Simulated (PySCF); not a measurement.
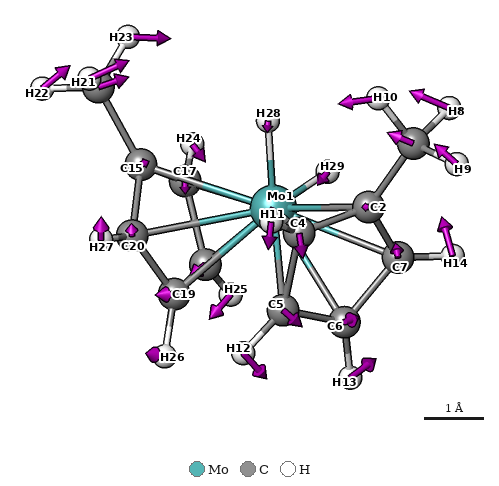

This is a relaxation of C12H16Mo. The starting structure is drawn; purple arrows show the displacements, at their true length. The two geometries are superimposed by the best rigid fit.

A ball-and-stick model, seen at a tilt.

The start comes from GFN2-xTB. Its atoms were then displaced at random by about 0.03 Å.

These are results of PySCF, PBE0-D3(BJ)/def2-SVP geometry optimisation, gas phase, not measurements. 

Q: Describe the change and its energy.

A: The largest moves after the best rigid fit, 0.77 Å, are those of H atoms. Largest moves by element: H 0.77 Å, C 0.57 Å, Mo 0.39 Å. Some distances before and after: C–Mo 2.466 → 2.267 Å, H–Mo 1.503 → 1.676 Å, C–Mo 2.463 → 2.339 Å, C–Mo 2.362 → 2.257 Å. Bond angles that change, for instance: Mo–C–H 136.4° → 124.0°, Mo–C–H 134.2° → 122.1°, Mo–C–H 131.6° → 122.1°. After 22 geometry steps the energy has fallen by 2.592 eV. Cost: 9.1 min on 2 threads of AMD EPYC 9R45 96-Core Processor (shared host).
